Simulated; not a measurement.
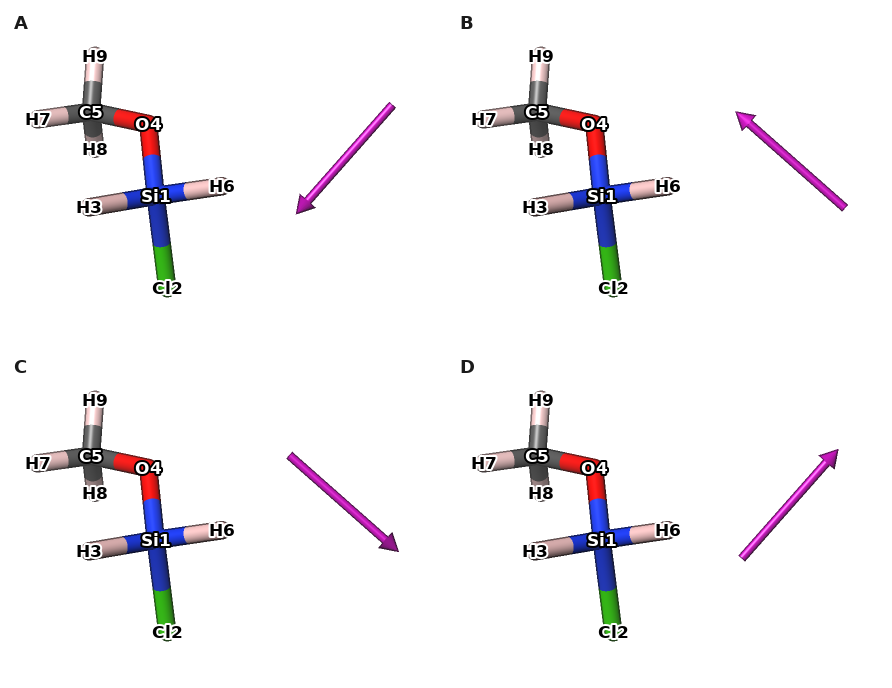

The same molecule four times, each with an arrow. The computed structure is the end point of a PBE0-D4/def2-TZVP optimisation. Method: RKS PBE0-D4/def2-TZVP.

Which arrow points along the dipole moment, from the negative to the positive end?

Answer. B. The dipole moment is 1.53 D; it points from the side of Cl2 to the side of H7, H9 (the outermost atoms at the two ends).

The PBE0-D4/def2-TZVP run behind this (9 atoms in its input) took 57 s on 4 threads (processor not recorded). The program was a development build.
